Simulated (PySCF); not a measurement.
```xyz
17
charge 0, multiplicity 1
C     0.4761   -1.2899   -0.7067
C     0.1991    0.2081   -0.2675
C    -1.2268    0.6414   -0.6608
C     1.2268    1.1412   -0.8830
C     0.4316    0.2561    1.1983
Cl   -0.0614    1.8063    1.9660
H     0.6670   -1.2964   -1.7814
H     1.4310   -1.7067   -0.1986
H    -0.3979   -1.8794   -0.4387
H    -1.2973    1.7848   -0.7743
H    -1.5596    0.2856   -1.6107
H    -1.9055    0.2697    0.1042
H     1.1027    2.1572   -0.5058
H     1.0922    1.1137   -1.9535
H     2.2327    0.7789   -0.6245
H    -0.1797   -0.3895    1.7934
H     1.4650    0.0257    1.3855
```

Geometry: a frame of a GFN2-xTB molecular-dynamics simulation, not a minimum.

What structure does this define?

It has 17 atoms: 5 carbon, 11 hydrogen and 1 chlorine (C5H11Cl). Its SMILES string is `CC(C)(C)CCl`. It has no ring. Among its groups: C–Cl bond. Coordination: 5 C tetrahedral.

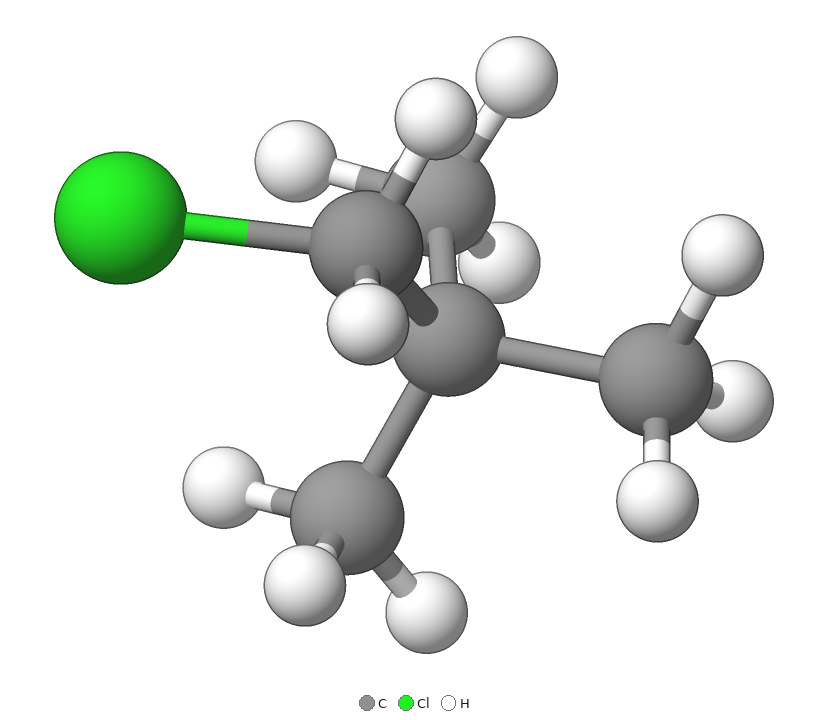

Cost: the PBE0/pcSseg-1 NMR shielding run behind this (17 atoms in its input) needed 48 s on one thread (processor not recorded).
